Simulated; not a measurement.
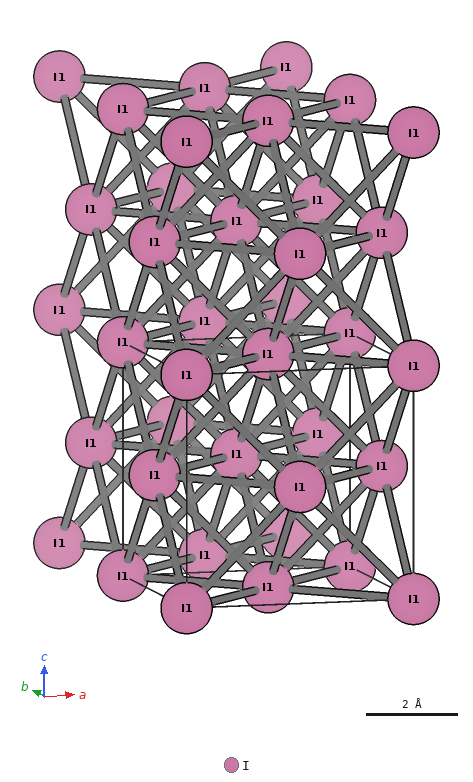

The structure (ball-and-stick view of the cell 4 times as large as that of the calculation, set on its symmetry axes, repeated 1 × 2 × 2, seen slightly off an axis; atoms are numbered from 1 in the order of the input). Near neighbours in the crystal (not all of them lie inside the picture): I has 12 I at 3.68 Å.

# Run report: I, single-point calculation

- system: I (Fm-3m, 1 atom in the cell)
- method: DFT, PBE, all-electron LAPW, Dirac equation with spin-orbit coupling

It belongs to a series of runs on one base structure; here: spin-orbit coupling on. Figures and captions count atoms from 1; the log counts them from 0 in places.

**Input file**
```yaml
crystal:
  lattice:
    - [0.0, 2.6000762164, 2.6000762164]
    - [2.6000762164, 0.0, 2.6000762164]
    - [2.6000762164, 2.6000762164, 0.0]
  atoms:
    - { symbol: I, position: [0.0, 0.0, 0.0] }
kpoints:
  mp_grid: { grid: [14, 14, 14] }
  band_path:
    path:
      - [0.0, 0.0, 0.0]
      - [0.5, 0.0, 0.5]
      - [0.625, 0.25, 0.625]
      - [0.375, 0.375, 0.75]
      - [0.0, 0.0, 0.0]
      - [0.5, 0.5, 0.5]
      - [0.5, 0.25, 0.75]
      - [0.5, 0.0, 0.5]
    npoints: 5
scf:
  occupations: { method: fermi_dirac, width: 0.08 }
hamiltonian:
  xc: pbe
  pseudopotentials: { kind: all_electron, lapw: { basis_error: 0.001 } }
output:
  forces: true
  stress: true
  eigenvalues: true
magnetization:
  noncollinear: true
  spin_orbit: true
```

Hardware: 1 thread of Arm Neoverse N1, 24 GiB of memory available, shared host.

Launched with:
```bash
dft run input.yaml --threads 1 --pin off --max-ram 2048MiB --backend cpu --events-out ev --progress --plain --runs-dir out
```

**What the program printed**
```
LAPW: plane waves up to 5.342 Å⁻¹, error target 1.0e-3 eV per atom; Dirac's equation on spinors; I in spheres of 1.839 Å, 25 of its electrons in bands (how accurate: hamiltonian.pseudopotentials.lapw.basis_error, Limitations)
Engine: dft, aarch64-unknown-linux-gnu
Pseudopotentials: kind: all_electron
Pseudopotential: I, LAPW, valence charge 25, lapw/all_electron/dirac/gaussian/I, Dirac's equation, gaussian nucleus
Functional definition: PBE
  parameter kappa = 0.804
  parameter beta = 0.06672455060314922
  exchange = pbe_x(kappa = kappa, mu = beta*pi^2/3)
  correlation = pbe_c(beta = beta)
non-collinear run that drives no moment, with spin-orbit: no starting moment large enough to seed its density (crystal.atoms[].spin), no starting occupations that ask for one, no magnetisation constraint and no magnetic field, so the semilocal B_xc is pinned to zero
Crystal: 1 atoms, lattice volume = 35.155 Å³
Basis set: ecut = 108.71487056756555 eV, 89 PW (Γ), exchange–correlation at level 2
Bands: 34, of which v1, the nominal top of the filled ones, is band 25 counted from 1 (24 counted from 0)
Symmetry: 48 space group operations + 48 with time reversal
Magnetic group: BNS 225.117 (UNI 1619), of the structure as read, at distance tolerance 3.3e-5 Å
k-points: 104 of 2744
Non-local potential: I, projectors of the file, none
Initial density: superposition of atomic densities (chi_scale 0.1, normalization cell)
Initial wavefunctions: plane waves of lowest kinetic energy (no species holds an atomic orbital)
Functional: x = pbe(κ = 0.804, μ = 0.2195149727645171), c = pbe(β = 0.06672455060314922)
iter 1 solved again at ethr=1.64e-6 eV; its pass at ethr=1.00e-1 eV (dr2=4.09e-4 eV) is discarded
SCF iter   1: F=—  HF=-193713.327533 eV  |F-HF|=—  |Δ(HF+E_count)|=         —  Δρ=1.45e-3  dr2=4.15e-4  dr2_m=0.00e0 (ungated)  ethr=1.64e-6  |M|=0.00e0 ∫|m|=0.00e0 μB  β_m=0.30  ⟨swp⟩=4.9  Hψ=26298  notcnv=0
preconditioner: auto → Kerker (q_TF=auto, 2.578 Å⁻¹)  [metal: Δε(μ)=0.020 eV  Ē_g=13.439 eV  σ=0.080 eV  W_gap=0.06  n_scr=14 (ndim 8)  ℏωp=16.6 eV  f_vac=0.036  D(μ)=1.28/eV (n_scr^D=14)]
spin=Noncollinear: Kerker preconditioning applied to the charge; magnetization (m_x, m_y, m_z) channels mix plain (no charge-response kernel on spin).
SCF iter   2: F=—  HF=-193713.327744 eV  |F-HF|=—  |Δ(HF+E_count)|=   2.11e-4  Δρ=1.12e-3  dr2=2.74e-4  dr2_m=0.00e0 (ungated)  ethr=1.64e-6  |M|=0.00e0 ∫|m|=0.00e0 μB  β_m=0.55  ⟨swp⟩=2.0  Hψ=10821  notcnv=0
SCF iter   3: F=—  HF=-193713.328381 eV  |F-HF|=—  |Δ(HF+E_count)|=   6.37e-4  Δρ=4.36e-4  dr2=6.46e-5  dr2_m=0.00e0 (ungated)  ethr=1.10e-6  |M|=0.00e0 ∫|m|=0.00e0 μB  β_m=0.65  ⟨swp⟩=3.0  Hψ=11379  notcnv=0
SCF iter   4: F=—  HF=-193713.328479 eV  |F-HF|=—  |Δ(HF+E_count)|=   9.79e-5  Δρ=2.04e-4  dr2=1.90e-5  dr2_m=0.00e0 (ungated)  ethr=2.58e-7  |M|=0.00e0 ∫|m|=0.00e0 μB  β_m=0.82  ⟨swp⟩=2.9  Hψ=11202  notcnv=0
iter 5 solved again at ethr=7.07e-9 eV; its pass at ethr=7.58e-8 eV (dr2=1.77e-6 eV) is discarded
SCF iter   5: F=—  HF=-193713.328502 eV  |F-HF|=—  |Δ(HF+E_count)|=   2.24e-5  Δρ=5.92e-5  dr2=1.77e-6  dr2_m=0.00e0 (ungated)  ethr=7.07e-9  |M|=0.00e0 ∫|m|=0.00e0 μB  β_m=0.91  ⟨swp⟩=2.0  Hψ=18245  notcnv=0
SCF iter   6: F=-193713.328504 eV  HF=-193713.328503 eV  |F-HF|=2.30e-7  |Δ(HF+E_count)|=   1.85e-6  Δρ=1.59e-5  dr2=7.68e-8  dr2_m=0.00e0 (ungated)  ethr=7.07e-9  |M|=0.00e0 ∫|m|=0.00e0 μB  ⟨swp⟩=3.0  Hψ=11138  notcnv=0
SCF 1 converged in 6 iterations: F = -193713.328504 eV  dr2 = 7.68e-8
```

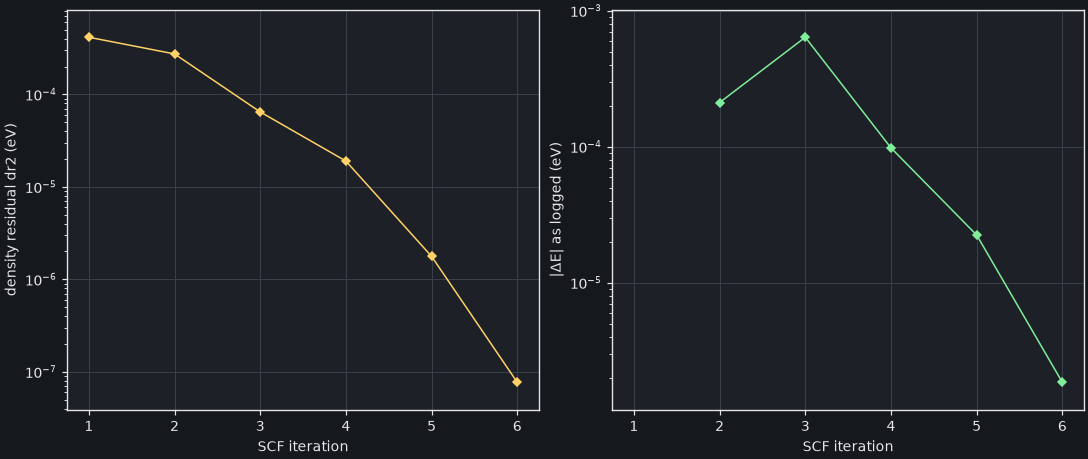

Convergence of the self-consistent field: density residual dr2 and size of the energy change against the SCF iteration. The residual falls at every step.

```
NSCF: frozen V_eff on 36 k-points
SCF converged after 6 iterations
Magnetization: |M| = 0.0000 μB,  M = (+0.0000, +0.0000, +0.0000) μB
Absolute magnetization: 0.0000 μB (∫|m|)
  site 0: m = (+0.0000, +0.0000, +0.0000) μB, |m| = 0.0000 μB  (R = 1.84 Å)
Free energy (F): -193713.328504 eV
Harris-Foulkes:  -193713.328503 eV  (|F-HF|=2.30e-7)
Internal energy: -193713.301135 eV  (E = F + TS)
E sigma→0 (E₀):  -193713.314819 eV
Entropy (-TS):   -0.027369 eV (-27.369 meV/atom)
Fermi energy:    9.133086 eV
--- Per-component energies (eV) ---
  E_band       = -1335.525743
  E_kinetic    = 205312.185106
  E_xc         = -4942.836064
  E_electrostatic = -394082.650176  (all electrons and nuclei)
  E_smearing   = -0.027369  (= −TS)
  E_closure    = 0.000000  (closes the sum)
  E_atoms      = -193712.132190  (free atoms, spherical and without spin; not in F)
  Σ components = -193713.328504   (vs F -193713.328504, Δ=0.00e0)
  Basis errors (estimates in eV, not in F): energy 2.4e-4 per atom: plane waves 2.4e-4 (1.6e-4 summed), levels above the bands 6.5e-61, relativity 6.9e-8, radial functions 5.7e-6, core shells 4.1e-14; eigenvalues (radial functions only) 1.9e-4; not estimated: angular momenta, meshes, grids; target (lapw.basis_error) 1.0e-3; muffin-tin radii I 1.839 Å
--- Forces (eV/Å), atoms counted from 1 ---
  atom   1  I     -0.00000000     0.00000000     0.00000000
  max |Σ_I F_I| component: 2.63e-25 eV/Å
--- Stress (GPa, compression-positive) ---
        0.899470       0.000000      -0.000000
        0.000000       0.899470       0.000000
       -0.000000       0.000000       0.899470
  P = ⅓ Tr σ = 0.8995 GPa (8.995 kbar)
--- Band table (eV; the first three rows and the last of 104) ---
  k-point 0: bands = ["-165.7238", "-165.7238", "-120.3790", "-120.3790", "-109.4363", "-109.4363", "-109.4363", "-109.4363", "-36.5741", "-36.5741", "-36.5741", "-36.5741", "-34.8620", "-34.8620", "-34.8608", "-34.8608", "-34.8608", "-34.8608", "-4.2472", "-4.2472", "9.1360", "9.1360", "10.5586", "10.5586", "10.5586", "10.5586", "16.2778", "16.2778", "18.8752", "18.8752", "18.8752", "18.8752", "18.9491", "18.9491"]
  k-point 1: bands = ["-165.7238", "-165.7238", "-120.3790", "-120.3790", "-109.4363", "-109.4363", "-109.4363", "-109.4363", "-36.5740", "-36.5740", "-36.5739", "-36.5739", "-34.8619", "-34.8619", "-34.8608", "-34.8608", "-34.8606", "-34.8606", "-4.1930", "-4.1930", "8.9754", "8.9754", "10.2609", "10.2609", "10.5137", "10.5137", "16.5944", "16.5944", "18.5417", "18.5417", "18.9877", "18.9877", "19.0390", "19.0390"]
  k-point 2: bands = ["-165.7238", "-165.7238", "-120.3790", "-120.3790", "-109.4363", "-109.4363", "-109.4363", "-109.4363", "-36.5740", "-36.5740", "-36.5736", "-36.5736", "-34.8616", "-34.8616", "-34.8608", "-34.8608", "-34.8602", "-34.8602", "-4.0348", "-4.0348", "8.3734", "8.3734", "9.7691", "9.7691", "10.3930", "10.3930", "16.9030", "16.9030", "18.5475", "18.5475", "19.2278", "19.2278", "19.2849", "19.2849"]
  k-point 103: bands = ["-165.7238", "-165.7238", "-120.3790", "-120.3790", "-109.4364", "-109.4364", "-109.4363", "-109.4363", "-36.5724", "-36.5724", "-36.5717", "-36.5717", "-34.8602", "-34.8602", "-34.8590", "-34.8590", "-34.8574", "-34.8574", "-2.2936", "-2.2936", "5.6776", "5.6776", "6.5607", "6.5607", "7.5466", "7.5466", "16.3624", "16.3624", "17.9775", "17.9775", "19.9009", "19.9009", "20.3583", "20.3583"]
```

**Results in brief**

| quantity | value |
| --- | --- |
| outcome | converged |
| space group (tolerance 0.01 Å) | Fm-3m (225) |
| electrons in bands (core shells apart) | 25 |
| free energy | −193713.3285 eV |
| Fermi energy | 9.133 eV |
| net moment of the cell | 0.00 μB |
| integrated absolute moment | 0.00 μB |
| pressure | 0.90 GPa |
| largest force (length of the vector) | under 0.001 eV/Å |
| wall time | 1.7 min |
| peak memory | 0.39 GiB |
